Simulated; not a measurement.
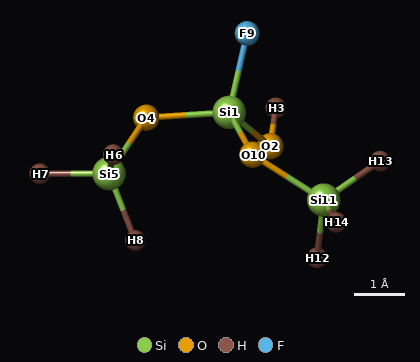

Figure 1. The input geometry (ball-and-stick view, seen at a tilt; atoms are numbered from 1 in the order of the input). Bond lengths as drawn: F–Si 1.63 Å, H–O 1.02 Å, H–Si 1.45 Å and O–Si 1.67 to 1.70 Å.

# Molecular dynamics of Si₃H₇O₃F (part 1 of 4)

- system: Si₃H₇O₃F
- method: RKS r2SCAN-D4/STO-3G

It belongs to a series of runs on one base structure; here: dynamics from the start. Figures and captions count atoms from 1; the log counts them from 0 in places.

### Input file
```yaml
crystal:
  periodic: [false, false, false]
  atoms:
    - { symbol: Si, position_ang: [-0.065702, -0.159793, -0.017236] }
    - { symbol: O, position_ang: [-0.396699, -0.026427, 1.648653] }
    - { symbol: H, position_ang: [-0.617009, 0.959226, 1.787276] }
    - { symbol: O, position_ang: [1.544704, 0.039228, -0.431796] }
    - { symbol: Si, position_ang: [2.398478, -1.360613, -0.886324] }
    - { symbol: H, position_ang: [1.953066, -1.901407, -2.158122] }
    - { symbol: H, position_ang: [3.775688, -0.937435, -1.024465] }
    - { symbol: H, position_ang: [2.335961, -2.414437, 0.111319] }
    - { symbol: F, position_ang: [-0.890667, 1.01358, -0.790312] }
    - { symbol: O, position_ang: [-0.492708, -1.712542, -0.487401] }
    - { symbol: Si, position_ang: [-1.547203, -2.589217, 0.520326] }
    - { symbol: H, position_ang: [-0.916421, -2.981226, 1.76791] }
    - { symbol: H, position_ang: [-2.764424, -1.857782, 0.824619] }
    - { symbol: H, position_ang: [-1.890465, -3.784156, -0.220248] }
basis:
  gaussian: { orbitals: STO-3G }
hamiltonian:
  xc: r2scan
  dispersion: d4
md:
  timestep: 1.0
  n_steps: 157
  ensemble: nve
  temperature: 700.0
  initial_velocities: maxwell_boltzmann
  seed: 471218
```

Machine: 1 thread of Arm Neoverse V1, 24 GiB of memory available, shared host.

Command:
```bash
dft run input.yaml --threads 1 --pin off --max-ram 2048MiB --backend cpu --events-out ev --progress --plain --runs-dir out
```

### Log
```
Engine: dft, aarch64-unknown-linux-gnu
Functional definition: r2SCAN
  parameter k0 = 0.174
  parameter k1 = 0.065
  parameter a1 = 4.9479
  exchange = r2scan_x(k0 = k0, k1 = k1, a1 = a1)
  correlation = r2scan_c
754 factors; integrals over basis functions are off by at most 1.3e-5 eV
mean field evaluation 1: about -32198.5814 eV, gradient 4.3e1 eV
mean field evaluation 2: about -32196.3206 eV, gradient 5.3e1 eV
mean field evaluation 4: about -32204.7700 eV, gradient 2.4e0 eV
mean field evaluation 8: about -32204.7051 eV, gradient 2.1e-2 eV
mean field -32204.70505873 eV, -1183.5010817750 hartree, gradient 1.4e-5 eV, S^2 0.000000; 0 other end points of the search recorded, 0 dependent functions left out
the calculation of the forces begins
reference -32204.70506662 eV, -1183.5010820654 hartree; 41, 41 occupied and 13, 13 virtual orbitals, 754 factors
md step     0: t =     0.00 fs  T =   700.0 K  F+E_penalty+E_count = -32204.80530393 eV  E_kin = 1.085784 eV  conserved = -32203.71951994 eV  (24 SCF iters)
these checks for a lower state are left out or cut short: starts, cluster_reference, orbital_swaps, neighbouring_geometries, increment
754 factors; integrals over basis functions are off by at most 1.2e-5 eV
mean field evaluation 16: about -32204.7199 eV, gradient 1.8e0 eV
mean field -32204.65649156 eV, -1183.4992969646 hartree, gradient 1.1e-5 eV, S^2 0.000000; 0 other end points of the search recorded, 0 dependent functions left out
the calculation of the forces begins
reference -32204.65649943 eV, -1183.4992972538 hartree; 41, 41 occupied and 13, 13 virtual orbitals, 754 factors
md step     1: t =     1.00 fs  T =   670.2 K  F+E_penalty+E_count = -32204.75678132 eV  E_kin = 1.039499 eV  conserved = -32203.71728278 eV  (26 SCF iters, 3 dispersion substeps)
[... from here on the SCF iterations and repeated set-up lines of each step are left out, up to the last step ...]
md step     2: t =     2.00 fs  T =   603.0 K  F+E_penalty+E_count = -32204.64724172 eV  E_kin = 0.935373 eV  conserved = -32203.71186836 eV  (25 SCF iters, 3 dispersion substeps)
md step     3: t =     3.00 fs  T =   546.3 K  F+E_penalty+E_count = -32204.55665132 eV  E_kin = 0.847388 eV  conserved = -32203.70926305 eV  (26 SCF iters, 3 dispersion substeps)
md step     4: t =     4.00 fs  T =   523.7 K  F+E_penalty+E_count = -32204.52429203 eV  E_kin = 0.812285 eV  conserved = -32203.71200672 eV  (26 SCF iters, 3 dispersion substeps)
md step     5: t =     5.00 fs  T =   514.2 K  F+E_penalty+E_count = -32204.51313957 eV  E_kin = 0.797647 eV  conserved = -32203.71549220 eV  (26 SCF iters, 3 dispersion substeps)
md step     6: t =     6.00 fs  T =   486.9 K  F+E_penalty+E_count = -32204.47118696 eV  E_kin = 0.755267 eV  conserved = -32203.71592000 eV  (25 SCF iters, 3 dispersion substeps)
md step     7: t =     7.00 fs  T =   435.2 K  F+E_penalty+E_count = -32204.38877512 eV  E_kin = 0.675012 eV  conserved = -32203.71376282 eV  (25 SCF iters, 3 dispersion substeps)
md step     8: t =     8.00 fs  T =   377.8 K  F+E_penalty+E_count = -32204.29682211 eV  E_kin = 0.586038 eV  conserved = -32203.71078414 eV  (26 SCF iters, 3 dispersion substeps)
md step     9: t =     9.00 fs  T =   343.2 K  F+E_penalty+E_count = -32204.24083394 eV  E_kin = 0.532276 eV  conserved = -32203.70855823 eV  (26 SCF iters, 3 dispersion substeps)
md step    10: t =    10.00 fs  T =   351.7 K  F+E_penalty+E_count = -32204.25432114 eV  E_kin = 0.545521 eV  conserved = -32203.70879971 eV  (26 SCF iters, 3 dispersion substeps)
md step    11: t =    11.00 fs  T =   399.7 K  F+E_penalty+E_count = -32204.33215728 eV  E_kin = 0.619913 eV  conserved = -32203.71224456 eV  (25 SCF iters, 3 dispersion substeps)
md step    12: t =    12.00 fs  T =   454.5 K  F+E_penalty+E_count = -32204.42176216 eV  E_kin = 0.704971 eV  conserved = -32203.71679139 eV  (27 SCF iters, 3 dispersion substeps)
md step    13: t =    13.00 fs  T =   475.9 K  F+E_penalty+E_count = -32204.45665618 eV  E_kin = 0.738225 eV  conserved = -32203.71843141 eV  (27 SCF iters, 3 dispersion substeps)
md step    14: t =    14.00 fs  T =   452.3 K  F+E_penalty+E_count = -32204.41649338 eV  E_kin = 0.701515 eV  conserved = -32203.71497811 eV  (26 SCF iters, 3 dispersion substeps)
md step    15: t =    15.00 fs  T =   416.4 K  F+E_penalty+E_count = -32204.35574218 eV  E_kin = 0.645886 eV  conserved = -32203.70985664 eV  (26 SCF iters, 3 dispersion substeps)
md step    16: t =    16.00 fs  T =   412.3 K  F+E_penalty+E_count = -32204.34924541 eV  E_kin = 0.639516 eV  conserved = -32203.70972956 eV  (25 SCF iters, 3 dispersion substeps)
md step    17: t =    17.00 fs  T =   441.4 K  F+E_penalty+E_count = -32204.39910426 eV  E_kin = 0.684607 eV  conserved = -32203.71449716 eV  (27 SCF iters, 3 dispersion substeps)
md step    18: t =    18.00 fs  T =   462.9 K  F+E_penalty+E_count = -32204.43582492 eV  E_kin = 0.718071 eV  conserved = -32203.71775356 eV  (25 SCF iters, 3 dispersion substeps)
md step    19: t =    19.00 fs  T =   445.1 K  F+E_penalty+E_count = -32204.40721794 eV  E_kin = 0.690332 eV  conserved = -32203.71688597 eV  (26 SCF iters, 3 dispersion substeps)
md step    20: t =    20.00 fs  T =   391.8 K  F+E_penalty+E_count = -32204.32162682 eV  E_kin = 0.607741 eV  conserved = -32203.71388545 eV  (27 SCF iters, 3 dispersion substeps)
md step    21: t =    21.00 fs  T =   330.6 K  F+E_penalty+E_count = -32204.22360472 eV  E_kin = 0.512786 eV  conserved = -32203.71081893 eV  (28 SCF iters, 3 dispersion substeps)
md step    22: t =    22.00 fs  T =   291.3 K  F+E_penalty+E_count = -32204.16091974 eV  E_kin = 0.451823 eV  conserved = -32203.70909681 eV  (28 SCF iters, 3 dispersion substeps)
md step    23: t =    23.00 fs  T =   290.0 K  F+E_penalty+E_count = -32204.15990105 eV  E_kin = 0.449859 eV  conserved = -32203.71004215 eV  (28 SCF iters, 3 dispersion substeps)
md step    24: t =    24.00 fs  T =   317.1 K  F+E_penalty+E_count = -32204.20546958 eV  E_kin = 0.491885 eV  conserved = -32203.71358479 eV  (28 SCF iters, 3 dispersion substeps)
md step    25: t =    25.00 fs  T =   339.6 K  F+E_penalty+E_count = -32204.24399857 eV  E_kin = 0.526792 eV  conserved = -32203.71720685 eV  (28 SCF iters, 3 dispersion substeps)
md step    26: t =    26.00 fs  T =   326.1 K  F+E_penalty+E_count = -32204.22299731 eV  E_kin = 0.505809 eV  conserved = -32203.71718850 eV  (28 SCF iters, 3 dispersion substeps)
md step    27: t =    27.00 fs  T =   279.4 K  F+E_penalty+E_count = -32204.14600113 eV  E_kin = 0.433460 eV  conserved = -32203.71254081 eV  (28 SCF iters, 3 dispersion substeps)
md step    28: t =    28.00 fs  T =   241.1 K  F+E_penalty+E_count = -32204.08243169 eV  E_kin = 0.373951 eV  conserved = -32203.70848069 eV  (27 SCF iters, 3 dispersion substeps)
md step    29: t =    29.00 fs  T =   244.9 K  F+E_penalty+E_count = -32204.09042405 eV  E_kin = 0.379853 eV  conserved = -32203.71057137 eV  (27 SCF iters, 3 dispersion substeps)
md step    30: t =    30.00 fs  T =   274.2 K  F+E_penalty+E_count = -32204.14082359 eV  E_kin = 0.425295 eV  conserved = -32203.71552864 eV  (27 SCF iters, 3 dispersion substeps)
md step    31: t =    31.00 fs  T =   285.8 K  F+E_penalty+E_count = -32204.16059729 eV  E_kin = 0.443350 eV  conserved = -32203.71724724 eV  (27 SCF iters, 3 dispersion substeps)
md step    32: t =    32.00 fs  T =   261.1 K  F+E_penalty+E_count = -32204.12002813 eV  E_kin = 0.404941 eV  conserved = -32203.71508728 eV  (27 SCF iters, 3 dispersion substeps)
md step    33: t =    33.00 fs  T =   216.9 K  F+E_penalty+E_count = -32204.04818017 eV  E_kin = 0.336451 eV  conserved = -32203.71172924 eV  (27 SCF iters, 3 dispersion substeps)
md step    34: t =    34.00 fs  T =   184.4 K  F+E_penalty+E_count = -32203.99542223 eV  E_kin = 0.285970 eV  conserved = -32203.70945241 eV  (27 SCF iters, 3 dispersion substeps)
md step    35: t =    35.00 fs  T =   185.3 K  F+E_penalty+E_count = -32203.99680453 eV  E_kin = 0.287433 eV  conserved = -32203.70937129 eV  (26 SCF iters, 3 dispersion substeps)
md step    36: t =    36.00 fs  T =   220.4 K  F+E_penalty+E_count = -32204.05338259 eV  E_kin = 0.341849 eV  conserved = -32203.71153389 eV  (27 SCF iters, 3 dispersion substeps)
md step    37: t =    37.00 fs  T =   268.7 K  F+E_penalty+E_count = -32204.13162550 eV  E_kin = 0.416721 eV  conserved = -32203.71490413 eV  (24 SCF iters, 3 dispersion substeps)
md step    38: t =    38.00 fs  T =   299.2 K  F+E_penalty+E_count = -32204.18119703 eV  E_kin = 0.464080 eV  conserved = -32203.71711668 eV  (27 SCF iters, 3 dispersion substeps)
md step    39: t =    39.00 fs  T =   294.8 K  F+E_penalty+E_count = -32204.17264403 eV  E_kin = 0.457267 eV  conserved = -32203.71537738 eV  (27 SCF iters, 3 dispersion substeps)
md step    40: t =    40.00 fs  T =   274.5 K  F+E_penalty+E_count = -32204.13628466 eV  E_kin = 0.425781 eV  conserved = -32203.71050327 eV  (27 SCF iters, 3 dispersion substeps)
md step    41: t =    41.00 fs  T =   281.0 K  F+E_penalty+E_count = -32204.14450304 eV  E_kin = 0.435905 eV  conserved = -32203.70859787 eV  (27 SCF iters, 3 dispersion substeps)
md step    42: t =    42.00 fs  T =   330.1 K  F+E_penalty+E_count = -32204.22456651 eV  E_kin = 0.511978 eV  conserved = -32203.71258833 eV  (27 SCF iters, 3 dispersion substeps)
md step    43: t =    43.00 fs  T =   387.8 K  F+E_penalty+E_count = -32204.31877881 eV  E_kin = 0.601546 eV  conserved = -32203.71723269 eV  (27 SCF iters, 3 dispersion substeps)
md step    44: t =    44.00 fs  T =   411.5 K  F+E_penalty+E_count = -32204.35612892 eV  E_kin = 0.638362 eV  conserved = -32203.71776721 eV  (27 SCF iters, 3 dispersion substeps)
md step    45: t =    45.00 fs  T =   392.8 K  F+E_penalty+E_count = -32204.32412170 eV  E_kin = 0.609315 eV  conserved = -32203.71480624 eV  (27 SCF iters, 3 dispersion substeps)
md step    46: t =    46.00 fs  T =   356.7 K  F+E_penalty+E_count = -32204.26474373 eV  E_kin = 0.553296 eV  conserved = -32203.71144740 eV  (27 SCF iters, 3 dispersion substeps)
md step    47: t =    47.00 fs  T =   334.4 K  F+E_penalty+E_count = -32204.22871024 eV  E_kin = 0.518672 eV  conserved = -32203.71003795 eV  (27 SCF iters, 3 dispersion substeps)
md step    48: t =    48.00 fs  T =   339.8 K  F+E_penalty+E_count = -32204.23809351 eV  E_kin = 0.527057 eV  conserved = -32203.71103621 eV  (27 SCF iters, 3 dispersion substeps)
md step    49: t =    49.00 fs  T =   363.6 K  F+E_penalty+E_count = -32204.27761177 eV  E_kin = 0.563963 eV  conserved = -32203.71364838 eV  (27 SCF iters, 3 dispersion substeps)
md step    50: t =    50.00 fs  T =   381.1 K  F+E_penalty+E_count = -32204.30735897 eV  E_kin = 0.591057 eV  conserved = -32203.71630212 eV  (27 SCF iters, 3 dispersion substeps)
md step    51: t =    51.00 fs  T =   368.9 K  F+E_penalty+E_count = -32204.28889152 eV  E_kin = 0.572192 eV  conserved = -32203.71669948 eV  (27 SCF iters, 3 dispersion substeps)
md step    52: t =    52.00 fs  T =   326.9 K  F+E_penalty+E_count = -32204.22045399 eV  E_kin = 0.507129 eV  conserved = -32203.71332514 eV  (27 SCF iters, 3 dispersion substeps)
md step    53: t =    53.00 fs  T =   287.9 K  F+E_penalty+E_count = -32204.15545392 eV  E_kin = 0.446580 eV  conserved = -32203.70887409 eV  (26 SCF iters, 3 dispersion substeps)
md step    54: t =    54.00 fs  T =   289.9 K  F+E_penalty+E_count = -32204.15876541 eV  E_kin = 0.449711 eV  conserved = -32203.70905405 eV  (26 SCF iters, 3 dispersion substeps)
md step    55: t =    55.00 fs  T =   331.2 K  F+E_penalty+E_count = -32204.22749372 eV  E_kin = 0.513740 eV  conserved = -32203.71375356 eV  (24 SCF iters, 3 dispersion substeps)
md step    56: t =    56.00 fs  T =   371.1 K  F+E_penalty+E_count = -32204.29264465 eV  E_kin = 0.575601 eV  conserved = -32203.71704366 eV  (27 SCF iters, 3 dispersion substeps)
md step    57: t =    57.00 fs  T =   377.7 K  F+E_penalty+E_count = -32204.30193914 eV  E_kin = 0.585826 eV  conserved = -32203.71611347 eV  (26 SCF iters, 3 dispersion substeps)
md step    58: t =    58.00 fs  T =   356.1 K  F+E_penalty+E_count = -32204.26517222 eV  E_kin = 0.552339 eV  conserved = -32203.71283362 eV  (27 SCF iters, 3 dispersion substeps)
md step    59: t =    59.00 fs  T =   335.3 K  F+E_penalty+E_count = -32204.23029975 eV  E_kin = 0.520133 eV  conserved = -32203.71016655 eV  (27 SCF iters, 3 dispersion substeps)
md step    60: t =    60.00 fs  T =   340.4 K  F+E_penalty+E_count = -32204.23792126 eV  E_kin = 0.527976 eV  conserved = -32203.70994512 eV  (27 SCF iters, 3 dispersion substeps)
md step    61: t =    61.00 fs  T =   373.5 K  F+E_penalty+E_count = -32204.29157575 eV  E_kin = 0.579403 eV  conserved = -32203.71217271 eV  (26 SCF iters, 3 dispersion substeps)
md step    62: t =    62.00 fs  T =   413.9 K  F+E_penalty+E_count = -32204.35723807 eV  E_kin = 0.642013 eV  conserved = -32203.71522484 eV  (26 SCF iters, 3 dispersion substeps)
md step    63: t =    63.00 fs  T =   433.1 K  F+E_penalty+E_count = -32204.38870588 eV  E_kin = 0.671790 eV  conserved = -32203.71691622 eV  (26 SCF iters, 3 dispersion substeps)
md step    64: t =    64.00 fs  T =   416.8 K  F+E_penalty+E_count = -32204.36215775 eV  E_kin = 0.646568 eV  conserved = -32203.71558958 eV  (26 SCF iters, 3 dispersion substeps)
md step    65: t =    65.00 fs  T =   379.6 K  F+E_penalty+E_count = -32204.30056105 eV  E_kin = 0.588873 eV  conserved = -32203.71168809 eV  (25 SCF iters, 3 dispersion substeps)
md step    66: t =    66.00 fs  T =   356.8 K  F+E_penalty+E_count = -32204.26284092 eV  E_kin = 0.553493 eV  conserved = -32203.70934762 eV  (26 SCF iters, 3 dispersion substeps)
md step    67: t =    67.00 fs  T =   368.1 K  F+E_penalty+E_count = -32204.28277231 eV  E_kin = 0.570903 eV  conserved = -32203.71186931 eV  (25 SCF iters, 3 dispersion substeps)
md step    68: t =    68.00 fs  T =   392.6 K  F+E_penalty+E_count = -32204.32481072 eV  E_kin = 0.608943 eV  conserved = -32203.71586741 eV  (25 SCF iters, 3 dispersion substeps)
md step    69: t =    69.00 fs  T =   395.1 K  F+E_penalty+E_count = -32204.32966165 eV  E_kin = 0.612781 eV  conserved = -32203.71688080 eV  (27 SCF iters, 3 dispersion substeps)
md step    70: t =    70.00 fs  T =   363.7 K  F+E_penalty+E_count = -32204.27893338 eV  E_kin = 0.564149 eV  conserved = -32203.71478446 eV  (26 SCF iters, 3 dispersion substeps)
md step    71: t =    71.00 fs  T =   316.1 K  F+E_penalty+E_count = -32204.20196312 eV  E_kin = 0.490312 eV  conserved = -32203.71165107 eV  (26 SCF iters, 3 dispersion substeps)
md step    72: t =    72.00 fs  T =   281.3 K  F+E_penalty+E_count = -32204.14592509 eV  E_kin = 0.436277 eV  conserved = -32203.70964845 eV  (26 SCF iters, 3 dispersion substeps)
md step    73: t =    73.00 fs  T =   277.7 K  F+E_penalty+E_count = -32204.14104663 eV  E_kin = 0.430750 eV  conserved = -32203.71029634 eV  (26 SCF iters, 3 dispersion substeps)
md step    74: t =    74.00 fs  T =   299.5 K  F+E_penalty+E_count = -32204.17753664 eV  E_kin = 0.464486 eV  conserved = -32203.71305079 eV  (24 SCF iters, 3 dispersion substeps)
md step    75: t =    75.00 fs  T =   321.2 K  F+E_penalty+E_count = -32204.21396431 eV  E_kin = 0.498236 eV  conserved = -32203.71572829 eV  (26 SCF iters, 3 dispersion substeps)
md step    76: t =    76.00 fs  T =   318.7 K  F+E_penalty+E_count = -32204.21069328 eV  E_kin = 0.494350 eV  conserved = -32203.71634340 eV  (26 SCF iters, 3 dispersion substeps)
md step    77: t =    77.00 fs  T =   288.4 K  F+E_penalty+E_count = -32204.16132204 eV  E_kin = 0.447378 eV  conserved = -32203.71394396 eV  (25 SCF iters, 3 dispersion substeps)
md step    78: t =    78.00 fs  T =   254.6 K  F+E_penalty+E_count = -32204.10505736 eV  E_kin = 0.394962 eV  conserved = -32203.71009564 eV  (25 SCF iters, 3 dispersion substeps)
md step    79: t =    79.00 fs  T =   251.3 K  F+E_penalty+E_count = -32204.09908378 eV  E_kin = 0.389867 eV  conserved = -32203.70921639 eV  (26 SCF iters, 3 dispersion substeps)
md step    80: t =    80.00 fs  T =   285.5 K  F+E_penalty+E_count = -32204.15556989 eV  E_kin = 0.442921 eV  conserved = -32203.71264894 eV  (25 SCF iters, 3 dispersion substeps)
md step    81: t =    81.00 fs  T =   327.8 K  F+E_penalty+E_count = -32204.22442933 eV  E_kin = 0.508388 eV  conserved = -32203.71604127 eV  (25 SCF iters, 3 dispersion substeps)
md step    82: t =    82.00 fs  T =   346.2 K  F+E_penalty+E_count = -32204.25323097 eV  E_kin = 0.537020 eV  conserved = -32203.71621116 eV  (25 SCF iters, 3 dispersion substeps)
md step    83: t =    83.00 fs  T =   336.7 K  F+E_penalty+E_count = -32204.23611559 eV  E_kin = 0.522271 eV  conserved = -32203.71384470 eV  (25 SCF iters, 3 dispersion substeps)
md step    84: t =    84.00 fs  T =   319.9 K  F+E_penalty+E_count = -32204.20730036 eV  E_kin = 0.496130 eV  conserved = -32203.71117042 eV  (25 SCF iters, 3 dispersion substeps)
md step    85: t =    85.00 fs  T =   320.5 K  F+E_penalty+E_count = -32204.20736315 eV  E_kin = 0.497156 eV  conserved = -32203.71020717 eV  (25 SCF iters, 3 dispersion substeps)
md step    86: t =    86.00 fs  T =   347.8 K  F+E_penalty+E_count = -32204.25114953 eV  E_kin = 0.539459 eV  conserved = -32203.71169079 eV  (25 SCF iters, 3 dispersion substeps)
md step    87: t =    87.00 fs  T =   387.8 K  F+E_penalty+E_count = -32204.31605717 eV  E_kin = 0.601476 eV  conserved = -32203.71458157 eV  (25 SCF iters, 3 dispersion substeps)
```

The r2SCAN-D4/STO-3G dynamics run behind this (14 atoms in its input) took 21 min of wall time on one thread of Arm Neoverse V1. The machine was shared with other jobs. The program was a development build.
